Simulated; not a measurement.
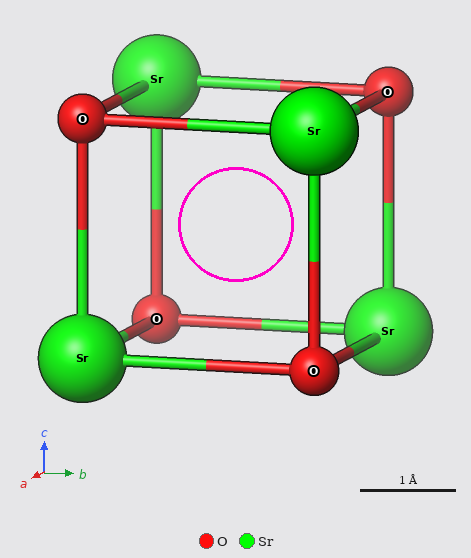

Perfect SrO. Style: ball-and-stick. Shown: the atoms within 3.3 Å of one point, slightly off an axis.

All numbers below come from an electronic-structure code, DFT, PBEsol, PAW, plane waves. (plane-wave cutoff 420 eV; k-point mesh 1 × 1 × 1; mesh shifted by (0.25, 0.25, 0.25); collinear spin) Fermi-Dirac smearing of 0.01 eV. The axes drawn are those of the host's conventional cell.

An extra beryllium atom is put between the host's atoms (an interstitial) at the ringed place, in charge state 0. The supercell has 64 sites, and the atoms are relaxed at the host's cell.

### Predict the relaxed surroundings of the defect.

The Be atom starts with 4 O at 2.21 to 2.22 Å, 4 Sr at 2.22 Å around its place and ends with 4 O at 1.72 to 1.74 Å. Of the host's atoms, an oxygen atom moves furthest from its site, by 0.49 Å. The cell ends without a net magnetic moment.

The relaxed defect, seen from the same direction:

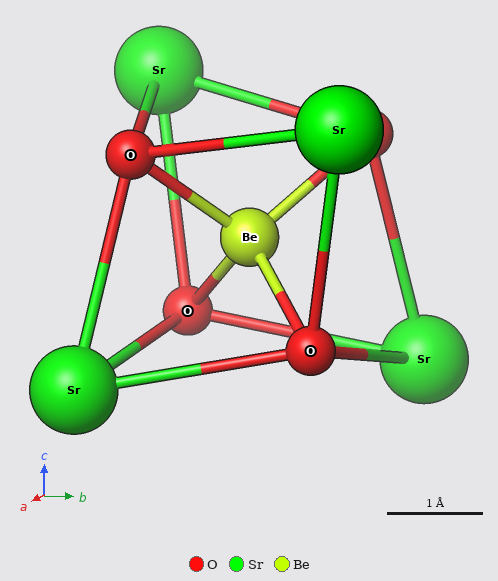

Timing: the PBEsol relaxation behind this (65 atoms in its input) took 8.1 s on one NVIDIA GB200 GPU, with 8 threads of Arm Neoverse V2. The machine was shared, so the time is rough. The program was a development build.
